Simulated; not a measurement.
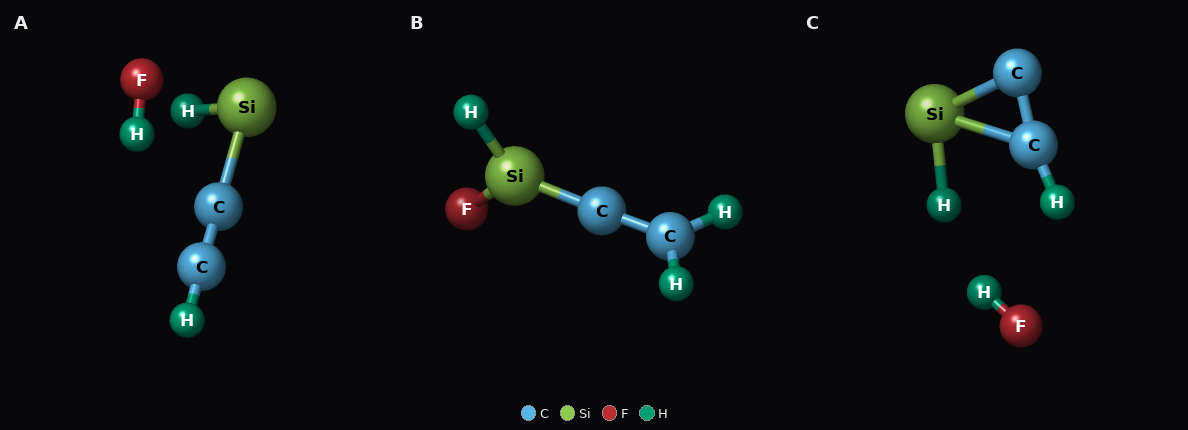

3 stationary structures of one formula. Geometries: PBE0-D4/def2-TZVP. Electronic energies: RHF-CCSD(T) (frozen core)/def2-TZVPP, without zero-point energy. No frequency run is at hand to confirm each as a minimum. Each is one conformer, not always the lowest.

### Which structure is the most stable?

B is lowest (Cs); A lies 194.5 kJ/mol above it (C1), C lies 291.8 kJ/mol above it (Cs).

Run times: 3 timed runs behind this (CCSD(T)/def2-TZVPP; inputs of 7 atoms) took 44 to 48 s of wall time each, on 2 threads of Arm Neoverse V1. The hosts were shared with other jobs. The program was a development build.
